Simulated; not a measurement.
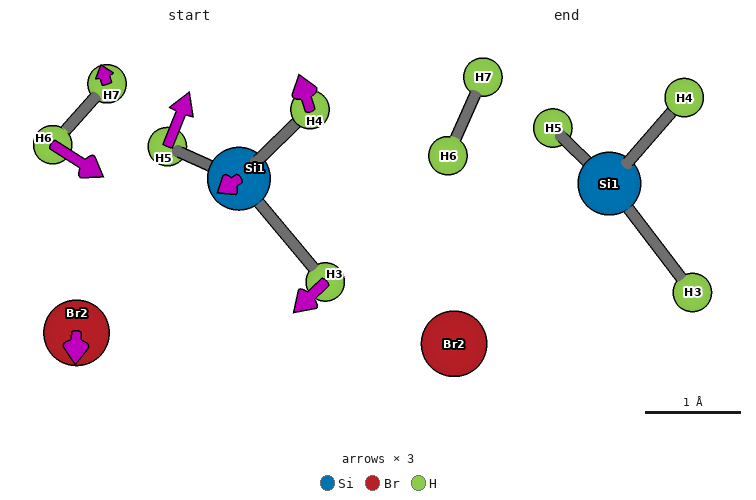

The structure of SiH5Br before (left) and after (right) a constrained relaxation, at one scale. The purple arrows give the displacements, 3 times their true length.

A ball-and-stick model, seen at a tilt.

The reaction that was planned forms Si1–H7, Br2–H6 and breaks Si1–Br2, H6–H7 (atoms numbered from 1 in input order).

Method: RKS PBE0-D4/def2-SVP. Settings: held fixed: the distance between atoms 1 (Si) and 7 (H), the distance between atoms 2 (Br) and 6 (H), the distance between atoms 1 (Si) and 2 (Br), the distance between atoms 6 (H) and 7 (H), counting from 1; force threshold 0.08 eV/Å; at most 120 steps.

### What changed between the two?

H6 moves most after the best rigid fit: 0.24 Å. Largest moves by element: H 0.24 Å, Br 0.13 Å, Si 0.11 Å. Some distances before and after: Si1–H6 2.347 → 2.032 Å, Si1–H5 1.452 → 1.485 Å, Si1–H4 1.454 → 1.486 Å, Si1–H3 1.477 → 1.495 Å. Bond angles that change, for instance: H4–Si1–H5 136.4° → 117.4°, H3–Si1–H4 104.3° → 108.3°, H3–Si1–H5 105.0° → 108.4°. Over 4 geometry steps the energy falls by 29.6 kJ/mol. Largest force component left free by the constraints: 0.77 eV/Å at the start, 0.033 eV/Å at the end.

Run time: the PBE0-D4/def2-SVP run behind this (7 atoms in its input) took 3.8 s of wall time on 2 threads (processor not recorded). The command was `dft run in.yaml --threads 2 --pin off --events-out ev --progress --plain --max-ram 4352MiB`. The program was a development build.
